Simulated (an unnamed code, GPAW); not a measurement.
# Screening of a field by 1T-SnSTe monolayer, part 2 of 2

Aim: the dipole that a field along the normal induces in 1T-SnSTe monolayer.

GPAW 26.7.0 and the unnamed code; unnamed-code plane waves; layer without images along its normal, relaxation of atoms and in-plane cell (the session's first sound run).

So far. Step 2 (Relaxation): The relaxation lowered the energy of the cell by 2.75 eV.

## Step 3: Plane waves, PBE

The work function is the vacuum plateau of the electrostatic potential less the Fermi level; a dipole layer lets the two faces have plateaus of their own.

This step: GPAW, PAW setups; slab in vacuum (GPAW 26.7.0).

The cell differs from the one that the last finished run ended in (c 28.661 → 19.324 Å).

The input, run.py:

```python
import json
import numpy as np
from ase import Atoms
from gpaw import GPAW, PW

slab = Atoms(
    ['Te', 'Sn', 'S'],
    positions=[
        [1.94549, 1.12323, 8.00000],
        [-0.00000, -0.00000, 9.90303],
        [0.00000, 2.24645, 11.32385]],
    cell=[[3.89097, 0.0, 0.0], [-1.94549, 3.36968, -0.0], [0.0, 0.0, 19.3238]],
    pbc=[True, True, False])

slab.calc = GPAW(mode=PW(400), xc='PBE', kpts={'size': (9, 9, 1), 'gamma': True},
                 occupations={'name': 'fermi-dirac', 'width': 0.05}, nbands='200%',
                 convergence={'density': 1e-05}, maxiter=200,
                 poissonsolver={'dipolelayer': 'xy'},
                 symmetry={'tolerance': 1e-3}, txt='slab.txt')
result = {}
energy = slab.get_potential_energy()
fermi = slab.calc.get_fermi_level()
v = slab.calc.get_electrostatic_potential().mean((0, 1)) - fermi
n = slab.calc.get_pseudo_density().mean((0, 1))
L = slab.cell[2, 2]
z = np.arange(len(v)) * L / len(v)
low, high = slab.positions[:, 2].min(), slab.positions[:, 2].max()
below, above = np.interp([low - 5.8, high + 5.8], z, v)
slopes = [np.interp(x, z, np.gradient(v, z)) for x in (low - 5.8, high + 5.8)]
eps = np.array([[slab.calc.get_eigenvalues(k, s) for k in range(len(slab.calc.get_ibz_k_points()))]
                for s in range(slab.calc.get_number_of_spins())]) - fermi
top, bottom = eps[eps < 0].max(), eps[eps > 0].min()
dipole = slab.get_dipole_moment()[2]
print(f'energy {energy:.4f} eV, Fermi level {fermi:.4f} eV, dipole {dipole:.5f} e A')
print(f'potential 5.8 A off the faces, from the Fermi level: lower {below:.4f} eV, upper {above:.4f} eV')
print(f'slope of the potential there: lower {slopes[0]:.5f}, upper {slopes[1]:.5f} eV/A')
print(f'nearest levels on the mesh: {top:.4f} and {bottom:.4f} eV')
print('magnetic moment', round(slab.get_magnetic_moment(), 3))
result.update(energy=energy, fermi=fermi, dipole=dipole, below=below, above=above, slopes=slopes, edges=[top, bottom],
              z=z.tolist(), v=v.tolist(), n=n.tolist(), positions=slab.positions.tolist(),
              forces=slab.get_forces(apply_constraint=False).tolist(), moments=slab.get_magnetic_moments().tolist())
json.dump(result, open('result.json', 'w'))
```

On the command line:

```bash
$ OMP_NUM_THREADS=1 OPENBLAS_NUM_THREADS=1 python run.py
```

What it wrote:

```text
energy -11.6736 eV, Fermi level -1.6503 eV, dipole -0.05033 e A
potential 5.8 A off the faces, from the Fermi level: lower 4.8236 eV, upper 5.5138 eV
slope of the potential there: lower -0.00001, upper 0.00000 eV/A
nearest levels on the mesh: -0.2325 and 0.0420 eV
magnetic moment 0.0
```

Numbers from this step:

```
dipole along the normal                    : -0.05033 e·Å
levels nearest the Fermi level on the mesh : -0.2325, 0.04203 eV from the Fermi level
upper work function                        : 5.514 eV
lower work function                        : 4.824 eV
```

The electrostatic potential energy of an electron (without an applied field's), less the Fermi level, planar mean by z:

```tsv
z (Å)	electrostatic potential energy of an electron (without an applied field's), less the Fermi level, planar mean (eV)
0	5.17
1	4.82
2	4.82
3	4.82
4	4.82
5	4.81
6	4.62
7	1.54
8	-16.1
9	-2.63
10	-14.0
11	-7.99
12	1.20
13	5.31
14	5.50
15	5.51
16	5.51
17	5.51
18	5.51
19	5.46
```

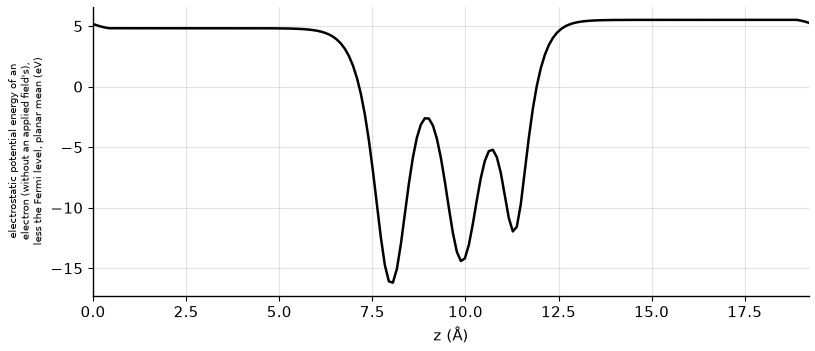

Electrostatic potential energy of an electron (without an applied field's), less the Fermi level, planar mean, plotted against z.

Pseudo valence density, planar mean against z:

```tsv
z (Å)	pseudo valence density, planar mean (e/Å³)
4	3.3e-5
5	5.5e-4
6	0.00886
7	0.127
8	0.104
9	0.265
10	1.01
11	0.351
12	0.185
13	0.0111
14	4.9e-4
15	2.4e-5
```

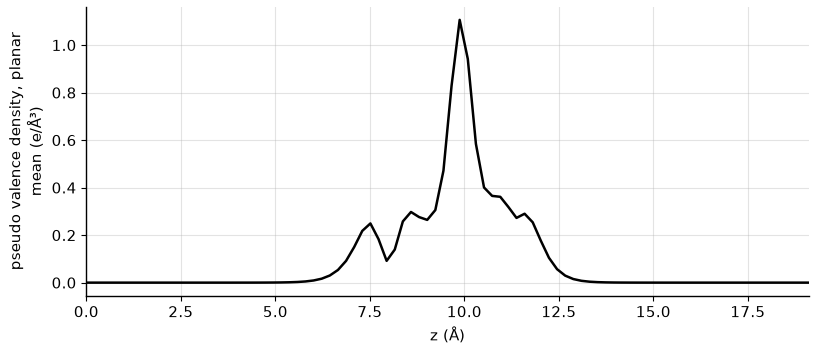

Pseudo valence density, planar mean, plotted against z.

The potential is flat to 1.3e-5 eV/Å where it is read, so the vacuum is wide enough. The geometry is the other program's minimum; here the largest force on a free atom is 0.045 eV/Å.

## Step 4: In a field

A uniform field along the normal polarises the slab; the atoms stay fixed, so this is the electronic response alone.

Edit run.py of step 3 so:

```diff
@@ -4,2 +4,3 @@
 from gpaw import GPAW, PW
+from gpaw.external import ConstantElectricField
 
@@ -18,2 +19,3 @@
                  poissonsolver={'dipolelayer': 'xy'},
+                 external=ConstantElectricField(-0.2, [0, 0, 1]),
                  symmetry={'tolerance': 1e-3}, txt='slab.txt')
```

What it wrote:

```text
energy -11.6916 eV, Fermi level -1.6165 eV, dipole -0.13017 e A
potential 5.8 A off the faces, from the Fermi level: lower 4.2261 eV, upper 6.0226 eV
slope of the potential there: lower -0.00002, upper 0.00001 eV/A
nearest levels on the mesh: -0.2408 and 0.0438 eV
magnetic moment 0.0
```

Numbers from this step:

```
dipole along the normal                                         : -0.1302 e·Å
levels nearest the Fermi level on the mesh                      : -0.2408, 0.04383 eV from the Fermi level
potential below the slab, the applied field's own ramp left out : 4.226 eV from the Fermi level
potential above the slab, the applied field's own ramp left out : 6.023 eV from the Fermi level
```

The electrostatic potential energy of an electron (without an applied field's), less the Fermi level, planar mean by z:

```tsv
z (Å)	electrostatic potential energy of an electron (without an applied field's), less the Fermi level, planar mean (eV)
0	5.12
1	4.23
2	4.23
3	4.23
4	4.23
5	4.22
6	4.04
7	1.04
8	-16.5
9	-2.77
10	-14.0
11	-7.74
12	1.62
13	5.81
14	6.01
15	6.02
16	6.02
17	6.02
18	6.02
19	5.87
```

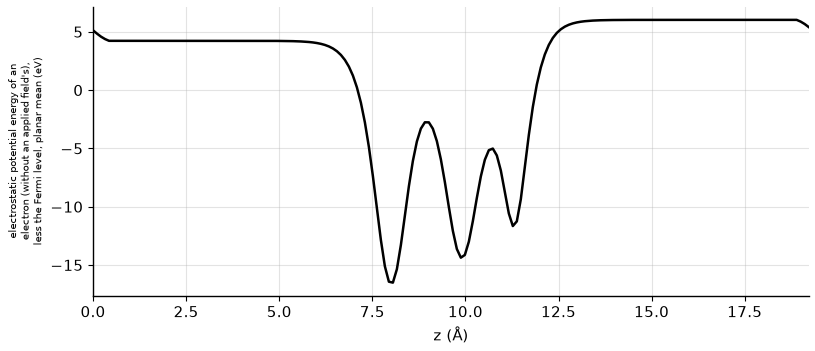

Electrostatic potential energy of an electron (without an applied field's), less the Fermi level, planar mean against z.

Force by atom:

```tsv
atom	x (eV/Å)	y (eV/Å)	z (eV/Å)	size
Te1	0.0000	0.0000	0.0606	0.0606
Sn2	0.0000	0.0000	-0.0800	0.0800
S3	0.0000	0.0000	0.0191	0.0191
```

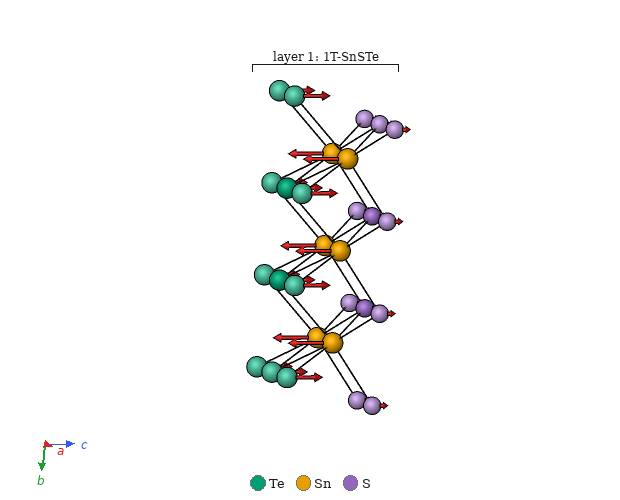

Force as arrows, the longest 0.0800 eV/Å. 1×2×1 cells are drawn. Some periodic images of atoms are drawn too.

The dipole is now -0.130 e Å, against -0.050 in the run without a field.

## Step 5: In a field

Edit run.py of step 4 so:

```diff
@@ -19,3 +19,3 @@
                  poissonsolver={'dipolelayer': 'xy'},
-                 external=ConstantElectricField(-0.2, [0, 0, 1]),
+                 external=ConstantElectricField(-0.1, [0, 0, 1]),
                  symmetry={'tolerance': 1e-3}, txt='slab.txt')
```

What it wrote:

```text
energy -11.6806 eV, Fermi level -1.6329 eV, dipole -0.09009 e A
potential 5.8 A off the faces, from the Fermi level: lower 4.5241 eV, upper 5.7675 eV
slope of the potential there: lower -0.00002, upper 0.00001 eV/A
nearest levels on the mesh: -0.2367 and 0.0429 eV
magnetic moment 0.0
```

Numbers from this step:

| Quantity | Value |
| --- | --- |
| dipole along the normal | -0.09009 e·Å |
| levels nearest the Fermi level on the mesh | -0.2367, 0.04291 eV from the Fermi level |
| potential below the slab, the applied field's own ramp left out | 4.524 eV from the Fermi level |
| potential above the slab, the applied field's own ramp left out | 5.768 eV from the Fermi level |

Electrostatic potential energy of an electron (without an applied field's), less the Fermi level, planar mean against z:

```tsv
z (Å)	electrostatic potential energy of an electron (without an applied field's), less the Fermi level, planar mean (eV)
0	5.15
1	4.52
2	4.52
3	4.52
4	4.52
5	4.51
6	4.33
7	1.29
8	-16.3
9	-2.70
10	-14.0
11	-7.86
12	1.41
13	5.56
14	5.76
15	5.77
16	5.77
17	5.77
18	5.77
19	5.67
```

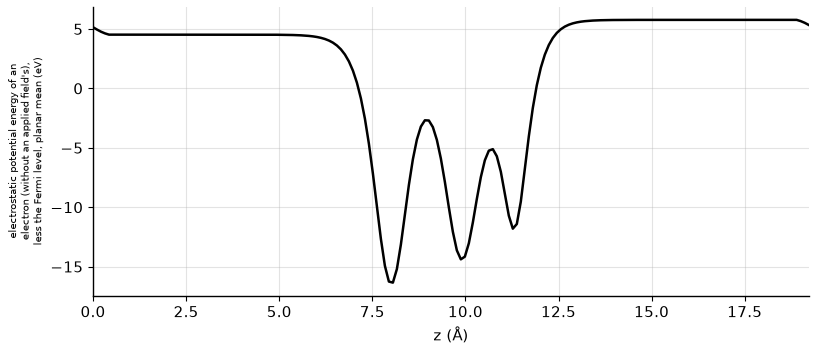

Electrostatic potential energy of an electron (without an applied field's), less the Fermi level, planar mean against z.

Force by atom:

```tsv
atom	x (eV/Å)	y (eV/Å)	z (eV/Å)	size
Te1	0.0000	0.0000	0.0528	0.0528
Sn2	0.0000	0.0000	-0.0547	0.0547
S3	0.0000	0.0000	0.0013	0.0013
```

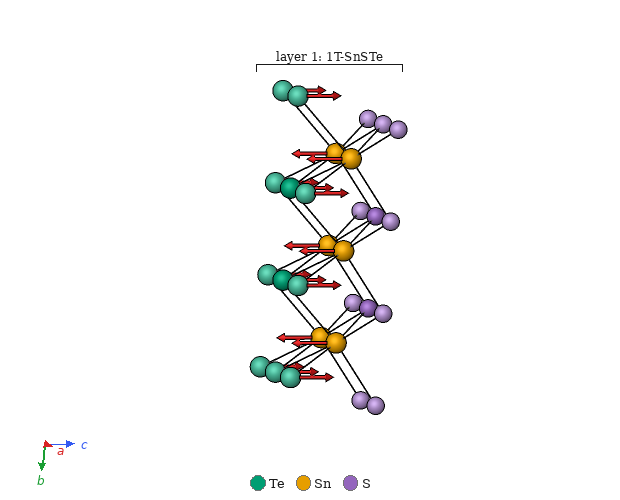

Force as arrows, the longest 0.0547 eV/Å. 1×2×1 cells are drawn. Some periodic images of atoms are drawn too.

The dipole is now -0.0901 e Å, against -0.050 in the run without a field.

## Step 6: In a field

Edit run.py of step 5 so:

```diff
@@ -19,3 +19,3 @@
                  poissonsolver={'dipolelayer': 'xy'},
-                 external=ConstantElectricField(-0.1, [0, 0, 1]),
+                 external=ConstantElectricField(-0.05, [0, 0, 1]),
                  symmetry={'tolerance': 1e-3}, txt='slab.txt')
```

What it wrote:

```text
energy -11.6766 eV, Fermi level -1.6415 eV, dipole -0.07005 e A
potential 5.8 A off the faces, from the Fermi level: lower 4.6737 eV, upper 5.6405 eV
slope of the potential there: lower -0.00002, upper 0.00001 eV/A
nearest levels on the mesh: -0.2346 and 0.0425 eV
magnetic moment 0.0
```

## Step 7: Field on

Edit run.py of step 6 so:

```diff
@@ -19,3 +19,3 @@
                  poissonsolver={'dipolelayer': 'xy'},
-                 external=ConstantElectricField(-0.05, [0, 0, 1]),
+                 external=ConstantElectricField(0.05, [0, 0, 1]),
                  symmetry={'tolerance': 1e-3}, txt='slab.txt')
```

What it wrote:

```text
energy -11.6716 eV, Fermi level -1.6595 eV, dipole -0.02995 e A
potential 5.8 A off the faces, from the Fermi level: lower 4.9742 eV, upper 5.3875 eV
slope of the potential there: lower -0.00002, upper 0.00001 eV/A
nearest levels on the mesh: -0.2304 and 0.0416 eV
magnetic moment 0.0
```

## Step 8: Field on

Edit run.py of step 7 so:

```diff
@@ -19,3 +19,3 @@
                  poissonsolver={'dipolelayer': 'xy'},
-                 external=ConstantElectricField(0.05, [0, 0, 1]),
+                 external=ConstantElectricField(0.1, [0, 0, 1]),
                  symmetry={'tolerance': 1e-3}, txt='slab.txt')
```

What it wrote:

```text
energy -11.6706 eV, Fermi level -1.6688 eV, dipole -0.00987 e A
potential 5.8 A off the faces, from the Fermi level: lower 5.1251 eV, upper 5.2613 eV
slope of the potential there: lower -0.00003, upper 0.00001 eV/A
nearest levels on the mesh: -0.2283 and 0.0412 eV
magnetic moment 0.0
```

The dipole is now -0.00987 e Å, against -0.050 in the run without a field.

## Step 9: In a field

Edit run.py of step 8 so:

```diff
@@ -19,3 +19,3 @@
                  poissonsolver={'dipolelayer': 'xy'},
-                 external=ConstantElectricField(0.1, [0, 0, 1]),
+                 external=ConstantElectricField(0.2, [0, 0, 1]),
                  symmetry={'tolerance': 1e-3}, txt='slab.txt')
```

What it wrote:

```text
energy -11.6716 eV, Fermi level -1.6882 eV, dipole 0.03029 e A
potential 5.8 A off the faces, from the Fermi level: lower 5.4281 eV, upper 5.0101 eV
slope of the potential there: lower -0.00003, upper 0.00001 eV/A
nearest levels on the mesh: -0.2241 and 0.0404 eV
magnetic moment 0.0
```

The dipole is now 0.0303 e Å, against -0.050 in the run without a field.

## Step 10: In a field

Edit run.py of step 9 so:

```diff
@@ -19,3 +19,3 @@
                  poissonsolver={'dipolelayer': 'xy'},
-                 external=ConstantElectricField(0.2, [0, 0, 1]),
+                 external=ConstantElectricField(0.3, [0, 0, 1]),
                  symmetry={'tolerance': 1e-3}, txt='slab.txt')
```

What it wrote:

```text
energy -11.6767 eV, Fermi level -1.7088 eV, dipole 0.07050 e A
potential 5.8 A off the faces, from the Fermi level: lower 5.7331 eV, upper 4.7601 eV
slope of the potential there: lower -0.00004, upper 0.00001 eV/A
nearest levels on the mesh: -0.2197 and 0.0396 eV
magnetic moment 0.0
```

The dipole is now 0.0705 e Å, against -0.050 in the run without a field.

## Step 11: The series

The members are put on one axis.

This step: induced dipole against applied field (GPAW 26.7.0).

Table of dipole along the normal by field:

```tsv
field (V/Å)	dipole along the normal (e·Å)
-0.200	-0.130
-0.100	-0.0901
-0.050	-0.0701
0.000	-0.0503
0.050	-0.0299
0.100	-0.00987
0.200	0.0303
0.300	0.0705
```

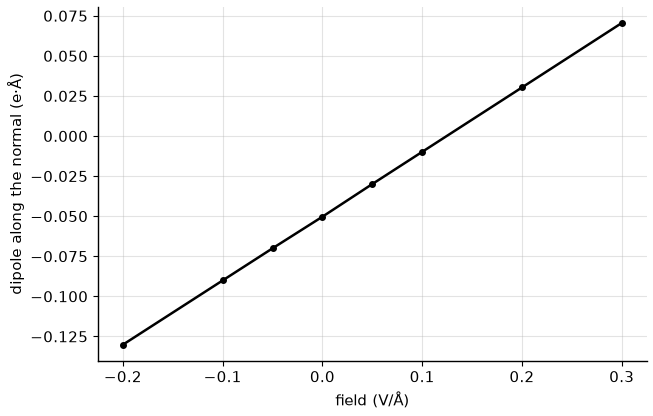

Dipole along the normal, plotted against field.

## Step 12: What came out

```yaml
work_function_upper_and_lower_face: 5.514 and 4.824 eV
dipole_along_the_normal: -0.0503 e Å
induced_dipole_per_field: 0.401 e Å per V/Å
out_of_plane_polarisability_per_area_alpha_eps_0_a: 5.54 Å
```

The field induces 0.401 e Å per V/Å, a polarisable thickness α/(ε0 A) of 5.54 Å beside 3.32 Å between the outermost nuclei. A perfect conductor would give the distance between its two image planes; a dielectric of thickness t gives t(1 - 1/ε). The two faces differ by 0.69 eV, the step that the slab's dipole makes (e p/(ε0 A) gives 0.69 eV), so the dipole layer is needed. The induced dipole is linear in the field over this range. The starting lattice was a guess from atomic radii; the relaxation moved it by 4 %. The layer's cell and atoms come from the relaxation; spin-orbit coupling and temperature are left out.

[Logs are printed without paths, hosts, clocks, repeated set-up lines and the standing remarks that a program may print on its own settings, such as how far it seeks lower states.]

[Hosts, paths, dates, database ids (printed as entryN), source tags and the programs' standing remarks are cut or masked in the printed files.]
